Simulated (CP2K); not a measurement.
# CH5ClGeS (SMILES [CH3][GeH]([SH])[Cl]) at PM3

What is the energy difference between two shapes of CH5ClGeS at PM3? 

The results are computed with CP2K 2026.2.

2 further runs of the same task are left out: 1 that didn't finish, 1 set aside as unsound or not needed.

## (1) The molecule

CH5ClGeS has 9 atoms, charge 0, and is taken as a singlet. As SMILES, `[CH3][GeH]([SH])[Cl]`. Geometry: a GFN2-xTB relaxation, a rough one for these elements and not checked as a minimum. This is one conformer, not always the lowest.

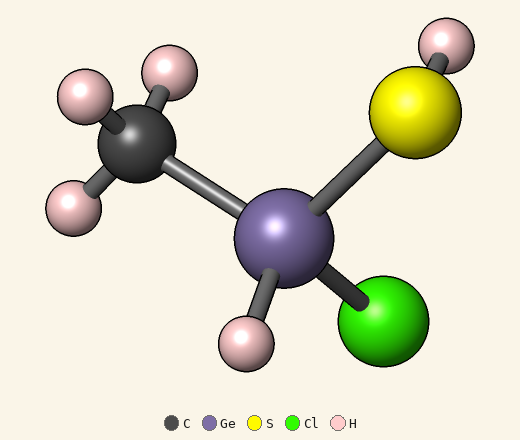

Viewed from a chosen angle; carbon dark grey, germanium purple, sulfur yellow, chlorine green, hydrogen pink.

## (2) The energy at PM3

Contents of molecule.inp:

```
&GLOBAL
  PROJECT_NAME molecule
  RUN_TYPE ENERGY
  PRINT_LEVEL MEDIUM
&END
&FORCE_EVAL
  METHOD QS
  &DFT
    CHARGE 0
    MULTIPLICITY 1
    &QS
      METHOD PM3
      EPS_DEFAULT 1.0E-10
      &SE
        &COULOMB
          CUTOFF [angstrom] 50
          RC_RANGE [angstrom] 0
        &END
        &EXCHANGE
          CUTOFF [angstrom] 50
          RC_RANGE [angstrom] 0
        &END
      &END
    &END
    &POISSON
      PERIODIC NONE
      POISSON_SOLVER ANALYTIC
    &END
    &SCF
      SCF_GUESS ATOMIC
      EPS_SCF 1.0E-06
      MAX_SCF 80
      ADDED_MOS 8
      &DIAGONALIZATION
        ALGORITHM STANDARD
      &END
      &MIXING
        METHOD DIRECT_P_MIXING
        ALPHA 0.4
      &END
    &END
    &PRINT
      &MOMENTS
        PERIODIC F
        REFERENCE COM
        MAX_MOMENT 1
      &END
      &MO ON
        ENERGIES T
        OCCUPATION_NUMBERS T
        NDIGITS 6
        &EACH
          QS_SCF 0
        &END
        ADD_LAST NUMERIC
      &END
      &HIRSHFELD OFF
      &END
    &END
  &END
  &SUBSYS
    &CELL
      ABC [angstrom] 12.2 12 10.8
      PERIODIC NONE
    &END
    &COORD
      UNIT bohr
      C     -1.3934085     1.7215405    -1.0653331
      Ge    -0.1949064    -1.3240555     0.7834238
      S      3.3530167    -0.5790499     2.9163009
      Cl     0.4865667    -4.2221584    -1.9077163
      H     -1.7004512     3.2782780     0.2348174
      H     -3.1509293     1.3082574    -2.0382397
      H      0.0061227     2.2896111    -2.4594974
      H     -2.0982385    -2.3192798     2.6982832
      H      4.6922089    -0.1531434     0.8379424
    &END
    &TOPOLOGY
      &CENTER_COORDINATES
      &END
    &END
  &END
&END
```

On the command line:

```console
$ OMP_NUM_THREADS=1 cp2k.psmp -i molecule.inp -o molecule.out
```

Standard output:

```text
CP2K| version string:                                       CP2K version 2026.2
[...]
 GLOBAL| Method name                                                        CP2K
[...]
 GLOBAL| Run type                                                         ENERGY
[...]
                             - Atoms:                                          9
[...]
                             - Spherical basis functions:                     21
[...]
 Number of electrons:                                                         26
[...]
     1 P_Mix/Diag. 0.40E+00    0.0     0.77563352       -24.3820500948 -2.44E+01
[...]
    18 DIIS/Diag.  0.16E-06    0.0     0.00000043       -28.9435952633 -1.50E-11
  *** SCF run converged in    18 steps ***
  Core-core repulsion energy [eV]:                           1294.06911147604933
  Core Hamiltonian energy [eV]:                             -1178.07568805318124
  Two-electron integral energy [eV]:                        -1807.17740864302323
  Electronic energy [eV]:                                   -2081.66439237469285
  Total energy [eV]:                                         -787.59528089864352
  Atomic reference energy [eV]:                               785.98567178429028
  Heat of formation [kcal/mol]:                               -37.11847091309428
[...]
 SE_DIPOLE| Moment [Debye]          1.01090700      -1.99074424       0.56107256
 SE_DIPOLE| Derivative [a.u.]       0.00000000       0.00000000       0.00000000
 ENERGY| Total FORCE_EVAL ( QS ) energy [hartree]            -28.943595263306712
[...]
```

Wall time 0.26 s (1 thread of Arm Neoverse V1, shared host).

## (3) The distorted shape at the same level

Contents of qs.inp:

```
&FORCE_EVAL
   METHOD QUICKSTEP
   &DFT
      &QS
         METHOD PM3
         EPS_DEFAULT 1.0E-10
         &SE
            &COULOMB
               CUTOFF [angstrom] 50
               RC_RANGE [angstrom] 0
            &END COULOMB
            &EXCHANGE
               CUTOFF [angstrom] 50
               RC_RANGE [angstrom] 0
            &END EXCHANGE
         &END SE
      &END QS
      ! cluster boundary conditions
      &POISSON
         PERIODIC NONE
         POISSON_SOLVER ANALYTIC
      &END POISSON
      ! SCF settings
      &SCF
         SCF_GUESS ATOMIC
         EPS_SCF 1.0E-06
         MAX_SCF 80
         ADDED_MOS 8
         &DIAGONALIZATION
            ALGORITHM STANDARD
         &END DIAGONALIZATION
         &MIXING
            METHOD DIRECT_P_MIXING
            ALPHA 0.4
         &END MIXING
      &END SCF
      ! extra output
      &PRINT
         &MOMENTS
            PERIODIC F
            REFERENCE COM
            MAX_MOMENT 1
         &END MOMENTS
         &MO ON
            ENERGIES T
            OCCUPATION_NUMBERS T
            NDIGITS 6
            &EACH
               QS_SCF 0
            &END EACH
            ADD_LAST NUMERIC
         &END MO
         &HIRSHFELD OFF
         &END HIRSHFELD
      &END PRINT
   &END DFT
   ! structure
   &SUBSYS
      &CELL
         ABC 12.2 11.9 10.8
         PERIODIC NONE
      &END CELL
      &COORD
         UNIT bohr
         C     -1.3989605     1.6993249    -1.1212747
         Ge    -0.1556832    -1.2449497     0.9248811
         S      3.5890982    -0.7145905     2.8729487
         Cl     0.4112120    -4.1752554    -1.9169835
         H     -1.6958043     3.2599798     0.2155951
         H     -3.1965662     1.4104273    -1.9978978
         H      0.0038815     2.4086052    -2.3518964
         H     -2.2815703    -2.2945092     2.8925433
         H      4.6627480    -0.0338148     0.8002518
      &END COORD
      &TOPOLOGY
         &CENTER_COORDINATES
         &END CENTER_COORDINATES
      &END TOPOLOGY
   &END SUBSYS
&END FORCE_EVAL

&GLOBAL
   PROJECT qs
   RUN_TYPE ENERGY
   PRINT_LEVEL MEDIUM
&END GLOBAL
```

On the command line:

```console
$ OMP_NUM_THREADS=1 cp2k.psmp -i qs.inp -o qs.out
```

Standard output:

```text
CP2K| version string:                                       CP2K version 2026.2
[...]
 GLOBAL| Method name                                                        CP2K
[...]
 GLOBAL| Run type                                                         ENERGY
[...]
                             - Atoms:                                          9
[...]
                             - Spherical basis functions:                     21
[...]
 Number of electrons:                                                         26
[...]
     1 P_Mix/Diag. 0.40E+00    0.0     0.79919208       -24.3976819953 -2.44E+01
[...]
    19 DIIS/Diag.  0.21E-06    0.0     0.00000043       -28.9366996607 -6.07E-12
  *** SCF run converged in    19 steps ***
  Core-core repulsion energy [eV]:                           1284.93316924371015
  Core Hamiltonian energy [eV]:                             -1177.45988813002577
  Two-electron integral energy [eV]:                        -1789.76184624529446
  Electronic energy [eV]:                                   -2072.34081125267267
  Total energy [eV]:                                         -787.40764200896263
  Atomic reference energy [eV]:                               785.98567178429028
  Heat of formation [kcal/mol]:                               -32.79141497965234
[...]
 SE_DIPOLE| Moment [Debye]          1.20713579      -2.29558737       0.14798149
 SE_DIPOLE| Derivative [a.u.]       0.00000000       0.00000000       0.00000000
 ENERGY| Total FORCE_EVAL ( QS ) energy [hartree]            -28.936699660691644
[...]
```

Run time: 0.26 s. Hardware: 1 thread of Arm Neoverse V1, shared host.

## (4) What came out

Level: PM3.

| quantity | value |
| --- | --- |
| first shape: total energy | -28.94360 Eh |
| first shape: dipole moment | 2.30 D |
| first shape: HOMO energy | -9.80 eV |
| first shape: LUMO energy | -2.25 eV |
| first shape: HOMO–LUMO gap | 7.55 eV |
| first shape: heat of formation | -37.1 kcal/mol |
| distorted shape: total energy | -28.93670 Eh |
| distorted shape: dipole moment | 2.60 D |
| distorted shape: HOMO energy | -9.81 eV |
| distorted shape: LUMO energy | -2.19 eV |
| distorted shape: HOMO–LUMO gap | 7.62 eV |
| distorted shape: heat of formation | -32.8 kcal/mol |
| energy change with the atoms displaced | 0.188 eV |

**Reading.** With the atoms displaced the energy rises by 0.19 eV (18.1 kJ/mol). The first shape isn't relaxed at this level, so the change isn't measured from a minimum.
